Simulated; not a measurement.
Run report: C$_{2}$H$_{2}$FGaO$_{2}$, molecular dynamics (part 2 of 2)

The same run, continued: C$_{2}$H$_{2}$FGaO$_{2}$; RKS r2SCAN/def2-SVP. The geometry comes from this level: PBE0-D4/def2-TZVP.

Geometry of the input (Å):
```
O  -0.8072  0.4138  -1.7312
C  -0.2664  0.1532  -0.5509
C  0.3776  -1.0095  -0.1982
Ga 0.6218  -0.2095  1.4685
F  1.0494  0.1489  3.0990
O  -0.3531  1.0957  0.3726
H  -1.1837  1.3019  -1.6799
H  0.5616  -1.8944  -0.7799
```

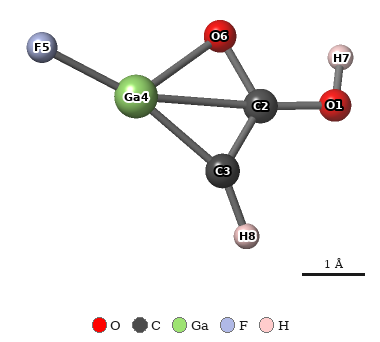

Fig. 1: The geometry at step 14 of the log (ball-and-stick view, seen at a tilt; atoms are numbered from 1 in the order of the input).

## Trajectory as extended XYZ, continued
```
8
Properties=species:S:1:pos:R:3:forces:R:3 step=7 time_fs=3.5 energy=-61277.88068 temperature=425.4
O    -0.7919    0.4360   -1.7118   -0.6339   0.0882  -1.0366
C    -0.2735    0.1454   -0.5447   -0.2236   0.7148   0.3796
C     0.3815   -1.0171   -0.2114    0.0318   0.5479   0.6974
Ga    0.6293   -0.2097    1.4579    0.0195  -0.0800   0.4735
F     1.0409    0.1657    3.1111   -0.0470  -0.1036  -0.3962
O    -0.3841    1.0821    0.3843    0.1911   0.1662   0.3016
H    -1.2905    1.2743   -1.6387    0.3180  -0.2588   0.1285
H     0.4166   -1.8920   -0.8026    0.3440  -1.0747  -0.5478
8
Properties=species:S:1:pos:R:3:forces:R:3 step=8 time_fs=4.0 energy=-61277.87750 temperature=418.2
O    -0.7907    0.4391   -1.7094   -0.7194   0.1336  -1.1222
C    -0.2742    0.1453   -0.5438   -0.2489   0.7275   0.3982
C     0.3817   -1.0173   -0.2127    0.0498   0.1255   0.3963
Ga    0.6305   -0.2094    1.4562    0.0228  -0.0681   0.5794
F     1.0398    0.1680    3.1133   -0.0619  -0.1263  -0.4886
O    -0.3890    1.0802    0.3853    0.2311   0.1825   0.3595
H    -1.3049    1.2696   -1.6319    0.3795  -0.3195   0.1265
H     0.3982   -1.9016   -0.8130    0.3471  -0.6553  -0.2492
8
Properties=species:S:1:pos:R:3:forces:R:3 step=9 time_fs=4.5 energy=-61277.86722 temperature=412.5
O    -0.7898    0.4421   -1.7071   -0.7913   0.1611  -1.1894
C    -0.2750    0.1450   -0.5429   -0.2729   0.7425   0.4076
C     0.3820   -1.0175   -0.2139    0.0502  -0.3080   0.0866
Ga    0.6316   -0.2091    1.4546    0.0263  -0.0556   0.6869
F     1.0386    0.1702    3.1156   -0.0767  -0.1488  -0.5811
O    -0.3938    1.0784    0.3863    0.2689   0.1957   0.4137
H    -1.3186    1.2644   -1.6242    0.4292  -0.3603   0.1189
H     0.3795   -1.9122   -0.8236    0.3663  -0.2266   0.0567
8
Properties=species:S:1:pos:R:3:forces:R:3 step=10 time_fs=5.0 energy=-61277.84972 temperature=393.1
O    -0.7892    0.4450   -1.7050   -0.8295   0.1462  -1.2327
C    -0.2759    0.1446   -0.5416   -0.3019   0.7492   0.3872
C     0.3823   -1.0179   -0.2150    0.0302  -0.6915  -0.1967
Ga    0.6327   -0.2086    1.4531    0.0281  -0.0495   0.7817
F     1.0374    0.1722    3.1178   -0.0889  -0.1683  -0.6628
O    -0.3987    1.0766    0.3872    0.3062   0.2093   0.4709
H    -1.3322    1.2578   -1.6165    0.4543  -0.3608   0.1117
H     0.3607   -1.9225   -0.8345    0.4015   0.1655   0.3407
8
Properties=species:S:1:pos:R:3:forces:R:3 step=11 time_fs=5.5 energy=-61277.82695 temperature=370.4
O    -0.7888    0.4475   -1.7031   -0.8446   0.1077  -1.2528
C    -0.2768    0.1443   -0.5400   -0.3225   0.7346   0.3582
C     0.3824   -1.0189   -0.2159   -0.0097  -1.0021  -0.4485
Ga    0.6339   -0.2082    1.4518    0.0275  -0.0471   0.8655
F     1.0362    0.1740    3.1199   -0.0985  -0.1852  -0.7346
O    -0.4036    1.0750    0.3885    0.3432   0.2123   0.5191
H    -1.3455    1.2497   -1.6078    0.4581  -0.3307   0.0986
H     0.3430   -1.9322   -0.8450    0.4466   0.5106   0.5944
8
Properties=species:S:1:pos:R:3:forces:R:3 step=12 time_fs=6.0 energy=-61277.80038 temperature=345.4
O    -0.7882    0.4498   -1.7013   -0.8324   0.0315  -1.2689
C    -0.2779    0.1438   -0.5384   -0.3217   0.7061   0.3419
C     0.3826   -1.0203   -0.2165   -0.0643  -1.2495  -0.6651
Ga    0.6351   -0.2079    1.4508    0.0240  -0.0447   0.9387
F     1.0346    0.1761    3.1218   -0.1059  -0.2008  -0.7988
O    -0.4079    1.0737    0.3897    0.3769   0.2037   0.5572
H    -1.3579    1.2399   -1.5979    0.4258  -0.2526   0.0808
H     0.3261   -1.9417   -0.8543    0.4976   0.8063   0.8140
8
Properties=species:S:1:pos:R:3:forces:R:3 step=13 time_fs=6.5 energy=-61277.77331 temperature=316.0
O    -0.7878    0.4517   -1.6995   -0.7986  -0.0708  -1.2906
C    -0.2791    0.1432   -0.5369   -0.2992   0.6551   0.3358
C     0.3828   -1.0219   -0.2171   -0.1291  -1.3993  -0.8222
Ga    0.6364   -0.2077    1.4497    0.0212  -0.0448   1.0095
F     1.0328    0.1782    3.1238   -0.1127  -0.2158  -0.8612
O    -0.4119    1.0723    0.3908    0.4047   0.2004   0.5934
H    -1.3692    1.2290   -1.5876    0.3622  -0.1391   0.0624
H     0.3098   -1.9493   -0.8613    0.5515   1.0143   0.9729
8
Properties=species:S:1:pos:R:3:forces:R:3 step=14 time_fs=7.0 energy=-61277.75098 temperature=301.7
O    -0.7873    0.4536   -1.6978   -0.7573  -0.1723  -1.3075
C    -0.2803    0.1426   -0.5354   -0.2643   0.5855   0.3382
C     0.3829   -1.0240   -0.2177   -0.1984  -1.4158  -0.9021
Ga    0.6376   -0.2076    1.4487    0.0183  -0.0472   1.0792
F     1.0308    0.1802    3.1260   -0.1194  -0.2309  -0.9253
O    -0.4158    1.0706    0.3921    0.4298   0.1975   0.6223
H    -1.3794    1.2183   -1.5774    0.2910  -0.0239   0.0441
H     0.2949   -1.9537   -0.8651    0.6003   1.1071   1.0512
8
Properties=species:S:1:pos:R:3:forces:R:3 step=15 time_fs=7.5 energy=-61277.73492 temperature=305.6
O    -0.7870    0.4558   -1.6962   -0.7037  -0.2737  -1.3014
C    -0.2814    0.1421   -0.5337   -0.2361   0.5046   0.3116
C     0.3830   -1.0267   -0.2183   -0.2648  -1.3139  -0.9101
Ga    0.6389   -0.2075    1.4477    0.0158  -0.0551   1.1415
F     1.0285    0.1826    3.1280   -0.1248  -0.2454  -0.9850
O    -0.4195    1.0689    0.3935    0.4553   0.1952   0.6527
H    -1.3892    1.2081   -1.5673    0.2193   0.0849   0.0277
H     0.2819   -1.9551   -0.8667    0.6389   1.1035   1.0629
8
Properties=species:S:1:pos:R:3:forces:R:3 step=16 time_fs=8.0 energy=-61277.72583 temperature=279.4
O    -0.7870    0.4580   -1.6947   -0.6402  -0.3721  -1.2785
C    -0.2821    0.1420   -0.5316   -0.2132   0.3936   0.2465
C     0.3827   -1.0298   -0.2191   -0.3195  -1.0943  -0.8443
Ga    0.6401   -0.2073    1.4466    0.0177  -0.0711   1.2007
F     1.0262    0.1851    3.1298   -0.1299  -0.2588  -1.0415
O    -0.4231    1.0671    0.3948    0.4770   0.2120   0.6980
H    -1.3985    1.1983   -1.5576    0.1471   0.1877   0.0124
H     0.2717   -1.9532   -0.8663    0.6610   1.0030   1.0067
8
Properties=species:S:1:pos:R:3:forces:R:3 step=17 time_fs=8.5 energy=-61277.72250 temperature=263.9
O    -0.7872    0.4603   -1.6936   -0.5928  -0.4387  -1.2383
C    -0.2825    0.1424   -0.5296   -0.2005   0.2598   0.1541
C     0.3820   -1.0332   -0.2197   -0.3561  -0.7793  -0.7162
Ga    0.6414   -0.2072    1.4455    0.0190  -0.0944   1.2443
F     1.0240    0.1874    3.1311   -0.1325  -0.2682  -1.0844
O    -0.4267    1.0649    0.3958    0.4947   0.2506   0.7568
H    -1.4084    1.1894   -1.5489    0.1046   0.2511  -0.0035
H     0.2647   -1.9492   -0.8632    0.6637   0.8191   0.8872
8
Properties=species:S:1:pos:R:3:forces:R:3 step=18 time_fs=9.0 energy=-61277.72033 temperature=266.8
O    -0.7877    0.4624   -1.6931   -0.5776  -0.4583  -1.1674
C    -0.2829    0.1428   -0.5277   -0.2025   0.1366   0.0489
C     0.3810   -1.0367   -0.2200   -0.3823  -0.4078  -0.5509
Ga    0.6429   -0.2072    1.4445    0.0140  -0.1178   1.2724
F     1.0219    0.1895    3.1317   -0.1311  -0.2739  -1.1116
O    -0.4303    1.0630    0.3967    0.5153   0.2846   0.8094
H    -1.4189    1.1815   -1.5410    0.1071   0.2595  -0.0262
H     0.2579   -1.9438   -0.8582    0.6571   0.5771   0.7254
8
Properties=species:S:1:pos:R:3:forces:R:3 step=19 time_fs=9.5 energy=-61277.71631 temperature=279.8
O    -0.7881    0.4645   -1.6928   -0.6071  -0.4225  -1.0688
C    -0.2833    0.1434   -0.5256   -0.2163   0.0316  -0.0667
C     0.3797   -1.0401   -0.2203   -0.3944   0.0240  -0.3338
Ga    0.6444   -0.2071    1.4434    0.0051  -0.1397   1.2944
F     1.0197    0.1916    3.1320   -0.1281  -0.2785  -1.1331
O    -0.4342    1.0615    0.3978    0.5423   0.3022   0.8526
H    -1.4290    1.1756   -1.5326    0.1589   0.2108  -0.0623
H     0.2510   -1.9371   -0.8518    0.6396   0.2720   0.5176
8
Properties=species:S:1:pos:R:3:forces:R:3 step=20 time_fs=10.0 energy=-61277.70904 temperature=279.4
O    -0.7884    0.4667   -1.6926   -0.6801  -0.3401  -0.9525
C    -0.2838    0.1442   -0.5234   -0.2290  -0.0792  -0.1930
C     0.3781   -1.0435   -0.2209   -0.3878   0.5380  -0.0471
Ga    0.6460   -0.2071    1.4424   -0.0068  -0.1653   1.2991
F     1.0177    0.1937    3.1319   -0.1232  -0.2806  -1.1445
O    -0.4384    1.0604    0.3989    0.5713   0.3111   0.8957
H    -1.4395    1.1708   -1.5238    0.2528   0.1180  -0.1128
H     0.2463   -1.9297   -0.8438    0.6028  -0.1019   0.2552
```

## Key numbers

| quantity | value |
| --- | --- |
| outcome | finished |
| mean temperature over the second half | 309 K |
| trajectory | 20 steps, 10 fs |
| ensemble | nvt_langevin |
| temperature in the input | 500 K |
| time step | 0.5 fs |
| potential energy (last step) | −61277.7091 eV |
| SCF solution under orbital rotations (last step) | stable |
| largest force (length of the vector) (last step) | 1.310 eV/Å |
| dipole moment (last step) | 1.24 D |
| wall time | 41 s (CPU time 2.6 min) |
| peak memory | 0.19 GiB |

## Remarks

So short a trajectory is not equilibrated. The logged temperature at the start can lie below the typed one, since it is counted over all degrees of freedom. The mean temperature stays far from the 500 K of the thermostat over the second half: the run isn't equilibrated.

Hardware used: 4 threads of Arm Neoverse V2. The host was shared, and the program was a development build.
